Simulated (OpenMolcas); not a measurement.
# CH2OSe (SMILES O=C[SeH]): CCSD/LANL2DZ (core potential, electric field -0.001 a.u., field axis z)

What is the vertical electron affinity of CH2OSe at CCSD/LANL2DZ (core potential, electric field -0.001 a.u., field axis z)? 

Program for the calculation: OpenMolcas 26.06.

**1. The system as given**

The species is CH2OSe (5 atoms), meant as a singlet with charge 0. As SMILES, `O=C[SeH]`. The shape comes from GFN2-xTB, which is rough for such elements, and wasn't checked as a minimum. This is one conformer, not always the lowest.

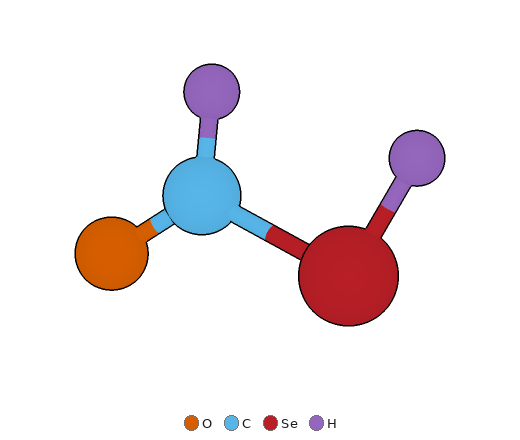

Viewed from a chosen angle; oxygen orange, carbon blue, selenium red, hydrogen purple.

**2. A single-point energy at CCSD/LANL2DZ (core potential, electric field -0.001 a.u., field axis z)**

geom.xyz reads:

```xyz
5

O     -0.499890    -1.626090     0.513390
C     -0.372570    -0.521990     0.097100
Se     1.277630     0.447510     0.212740
H     -1.166900     0.060510    -0.390400
H      0.761730     1.640070    -0.432840
```

calc.inp reads:

```
&gateway
coord=geom.xyz
basis=LANL2DZ
group=NoSym
&seward
&ffpt
dipole
Z 0.001
&scf
prorbitals=1 1
&rasscf
fileorb=$Project.ScfOrb
spin=1
nactel=0 0 0
inactive=11
ras2=0
outorbitals=Canonical
orblisting=Nothing
&motra
jobiph
frozen=2
&ccsdt
ccsd
iterations=50
extrapolation=5 4
```

The run is started by

```bash
$ export MOLCAS_MEM=1860
$ pymolcas calc.inp > calc.log
```

The log of the run:

```text
--- Start Module: gateway ---
[...]
--- Stop Module: gateway /rc=_RC_ALL_IS_WELL_ ---
[...]
      Basis functions           30
[...]
       Convergence after  13 Iterations
[...]
::    Total SCF energy                               -122.8291658731
[...]
      Total spin, S                                     0.0000000000
[...]
      Number of active orbitals                  0
[...]
      Spin quantum number                      0.0
[...]
      Active orbitals                            0
[...]
      Number of CSFs                             1
[...]
      Number of root(s) required                 1
[...]
      Convergence after  4 iterations
[...]
      Natural orbitals and occupation numbers for root  1
      ************************************************************************************************************************
      *                                                    Final results                                                     *
      ************************************************************************************************************************
[...]
::    RASSCF root number  1 Total energy:   -122.82916587
[...]
      Total electronic charge=   22.000000
      Total            charge=   -0.000000
[...]
      Dipole Moment (debye):
      Origin of the operator (angstrom)=    0.8117    0.0473    0.2324
                   X= -6.9658E-01               Y=  3.0970E+00               Z= -1.5124E+00           Total=  3.5162E+00
      Quadrupole Moment (debye*angstrom):
[...]
--- Start Module: motra ---
[...]
      *** WARNING: Default frozen orbitals is overwritten by user input.
      *** Default values:   2
[...]
--- Stop Module: motra /rc=_RC_ALL_IS_WELL_ ---
--- Start Module: ccsdt ---
[...]
      Convergence after                    15  Iterations
      Total energy (diff) :    -123.09776579       0.00000008
[...]
--- Stop Module: ccsdt /rc=_RC_ALL_IS_WELL_ ---
[...]
```

It took 2.8 s on 1 thread of Arm Neoverse V1, shared host; peak memory 0.37 GiB.

**3. The doublet anion, same level**

geom.xyz is that of step 2.

calc.input reads:

```
* CH2OSe CCSD

&gateway
 coord=geom.xyz
 basis=LANL2DZ
 group=NoSym

&seward

&ffpt
 dipole
 Z 0.001

&scf
 uhf
 charge=-1
 spin=2
 prorbitals=1 1

&rasscf
 fileorb=$Project.UnaOrb
 spin=2
 nactel=1 0 0
 inactive=11
 ras2=1
 outorbitals=Canonical
 orblisting=Nothing

&motra
 jobiph
 frozen=2

&ccsdt
 ccsd
 iterations=50
 extrapolation=5 4
```

The run is started by

```bash
$ export MOLCAS_MEM=1860
$ pymolcas calc.input > calc.log
```

The log of the run:

```text
--- Start Module: gateway ---
[...]
--- Stop Module: gateway /rc=_RC_ALL_IS_WELL_ ---
[...]
      Basis functions           30
[...]
       Convergence after  19 Iterations
[...]
::    Total SCF energy                               -122.7729320891
[...]
      Total spin, S                                     0.5083701060
[...]
      Number of active orbitals                  1
[...]
      Spin quantum number                      0.5
[...]
      Active orbitals                            1
[...]
      Number of CSFs                             1
[...]
      Number of root(s) required                 1
[...]
      Convergence after 11 iterations
[...]
      printout of CI-coefficients larger than  0.05 for root  1
      energy=    -122.768268
      conf/sym  1     Coeff  Weight
             1  u   1.00000 1.00000
      Natural orbitals and occupation numbers for root  1
      sym 1:   1.000000
      ************************************************************************************************************************
      *                                                    Final results                                                     *
[...]
::    RASSCF root number  1 Total energy:   -122.76826794
[...]
      Total electronic charge=   23.000000
      Total            charge=   -1.000000
[...]
      Dipole Moment (debye):
      Origin of the operator (angstrom)=    0.8117    0.0473    0.2324
                   X=  2.9074E+00               Y=  4.8676E+00               Z= -1.1213E+00           Total=  5.7796E+00
      Center of Charge (angstrom)
[...]
--- Start Module: motra ---
[...]
      *** WARNING: Default frozen orbitals is overwritten by user input.
      *** Default values:   2
[...]
--- Stop Module: motra /rc=_RC_ALL_IS_WELL_ ---
--- Start Module: ccsdt ---
[...]
      Convergence after                    14  Iterations
      Total energy (diff) :    -123.02418837      -0.00000002
[...]
--- Stop Module: ccsdt /rc=_RC_ALL_IS_WELL_ ---
[...]
```

Wall time 3.6 s (1 thread of Arm Neoverse V1, shared host); peak memory 0.37 GiB.

**4. What came out**

At CCSD/LANL2DZ (core potential, electric field -0.001 a.u., field axis z), 2 core orbitals frozen:

| quantity | value |
| --- | --- |
| singlet CH2OSe: total energy | -123.09777 Eh |
| singlet CH2OSe: dipole moment (mean-field density) | 3.52 D |
| singlet CH2OSe: HOMO–LUMO gap (Hartree–Fock orbitals) | 13.17 eV |
| singlet CH2OSe: correlation energy (2 core orbitals frozen) | -268.6 mEh |
| doublet anion: total energy | -123.02419 Eh |
| vertical electron affinity (to the doublet anion) | -2.002 eV |

What this shows: The anion lies 2.00 eV (193 kJ/mol) above the neutral: the electron isn't bound at this level, and such a value depends on the basis. Without diffuse functions anions come out too high. Mulliken charges (singlet CH2OSe) of the mean-field density run from -0.28 on O1 to +0.20 on H4.
